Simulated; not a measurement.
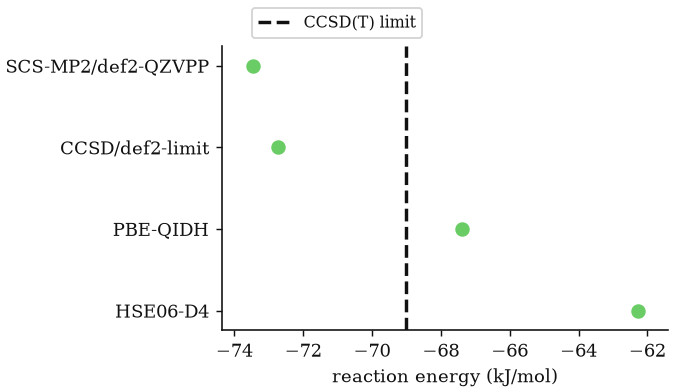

Electronic reaction energy of CH₆SSi₂ ([SiH3]C1[SiH2]S1) + C₂H₇BO (CB(C)O) → C₂H₉BOSi (CB(C)O[SiH3]) + CH₄SSi (C1[SiH2]S1) (SMILES in brackets) at several levels (functionals in def2-TZVPP unless a basis is named), isolated molecules at PBE0-D4 triple-zeta geometries, minima by their frequencies, no zero-point or thermal terms. The line is frozen-core CCSD(T) at the basis limit (MP2 extrapolated from triple and quadruple zeta, plus CCSD(T) less MP2 in a smaller set). PBE-QIDH holds a correlation term that converges slowly with the basis, so part of the distance to the limit is basis error. No dispersion term is added to PBE-QIDH. The distance of SCS-MP2/def2-QZVPP to the limit includes basis error.

Q: What range do the values span, the line included?

A: From −73.5 kJ/mol (SCS-MP2/def2-QZVPP) to −62.3 kJ/mol (HSE06-D4).

Q: What do zero-point energy and temperature add?

A: Zero-point change −1.0 kJ/mol; at 298.15 K and 1 bar the CCSD(T) limit plus thermal terms gives an enthalpy of reaction of −69.6 and a free energy of −72.5 kJ/mol (harmonic PBE0-D4 modes, ideal gas).

Note: one conformer of each flexible molecule.
